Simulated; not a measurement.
**A ladder of methods for SiNH4 (SMILES N[SiH2])**

The species is SiNH4 (6 atoms), meant as a doublet with charge 0. As SMILES, `N[SiH2]`. The coordinates come from a PBE0-D4/def2-TZVP relaxation. This is one conformer, not always the lowest.

```
atom    x (Å)    y (Å)    z (Å)
   N  -0.0623  -0.8635   0.0209
  Si   0.3074   0.8153   0.1616
   H   0.5650  -1.4759  -0.4764
   H  -0.5036  -1.3465   0.7876
   H   0.6574   1.3078  -1.2041
   H  -0.9216   1.4989   0.6643
```

Quantity: the energy change with the N1–Si2 bond stretched from 1.725 to 4.312 Å, in eV. The values are calculated.

| level | kind | program | value (eV) | less FCI/STO-3G | CPU time (all runs) |
| --- | --- | --- | --- | --- | --- |
| UHF/STO-3G | Hartree–Fock | unnamed code | 3.41 | -0.40 | 0.27 s |
| UBLYP/STO-3G | GGA | unnamed code | 4.63 | +0.82 | 3.8 s |
| U-r2SCAN/STO-3G | meta-GGA | unnamed code | 4.71 | +0.90 | 14 s |
| UB3LYP/STO-3G | global hybrid | unnamed code | 4.55 | +0.74 | 4.8 s |
| U-wB97M-V/STO-3G | range-separated hybrid | unnamed code | 4.61 | +0.80 | 38 s |
| UCAM-B3LYP/STO-3G | range-separated hybrid | unnamed code | 4.66 | +0.85 | 6 s |
| UB2PLYP/STO-3G | double hybrid | unnamed code | 4.32 | +0.51 | 5 s |
| UMP2/STO-3G | perturbation theory | unnamed code | 3.97 | +0.16 | 0.36 s |
| UCCSD/STO-3G | coupled cluster or CI | unnamed code | 3.78 | -0.03 | 0.52 s |
| FCI/STO-3G | exact in the basis | unnamed code | 3.81 | 0.00 | 12 s |

FCI/STO-3G is exact within its basis and frozen core, so for wave-function methods in that basis the difference is their error; functionals converge differently with the basis, so for them it is only a difference. The first shape isn't each level's own minimum. The values span 3.41 to 4.71 eV. Spin contamination of the reference (⟨S²⟩ at least 0.1 too high) touches UHF/STO-3G, U-r2SCAN/STO-3G, UCAM-B3LYP/STO-3G, UB2PLYP/STO-3G, UMP2/STO-3G, UCCSD/STO-3G. All rows use very small basis sets, so none should be taken for the real molecule's value. In so small a basis fixed costs decide the times, and correlated methods can beat functionals. CPU times are rough (shared hosts).

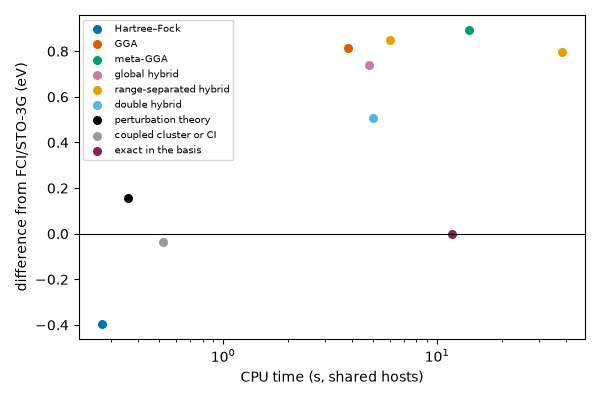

Difference from FCI/STO-3G against processor time, one point a level.

Hardware for the timed run behind this: one thread of Arm Neoverse V2. The machine was shared, and the program was a development build.
